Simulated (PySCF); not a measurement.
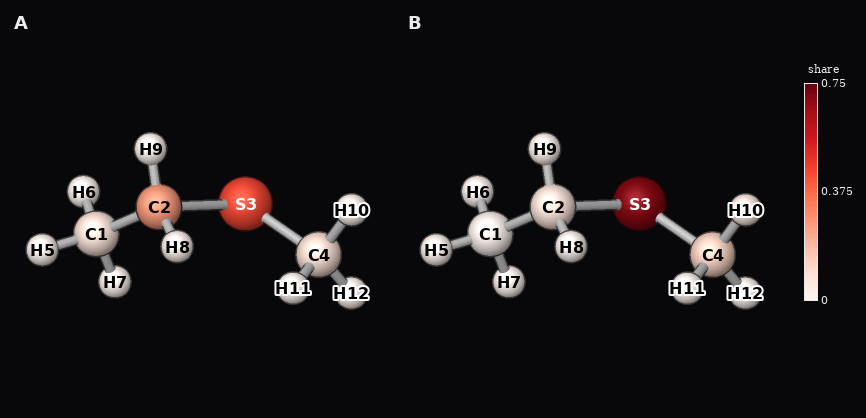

Each panel colours the atoms by their Löwdin share in one orbital (up to four of the largest shares; other atoms are shown as zero). Geometry: a frame of a GFN2-xTB molecular-dynamics simulation, not a minimum. Level of theory: PBE0/def2-SVPD (PySCF 2.14.0).

The panels show the HOMO, LUMO, in some order. Which is which?

Answer. A: LUMO, 0.33 eV; S3 0.44, C2 0.26, C4 0.08, C1 0.06
B: HOMO, −6.14 eV; S3 0.70, C4 0.12, C2 0.06, H10 0.04

Run time: the TDDFT PBE0/def2-SVPD run behind this (12 atoms in its input) took 35 s of wall time on one thread (processor not recorded).
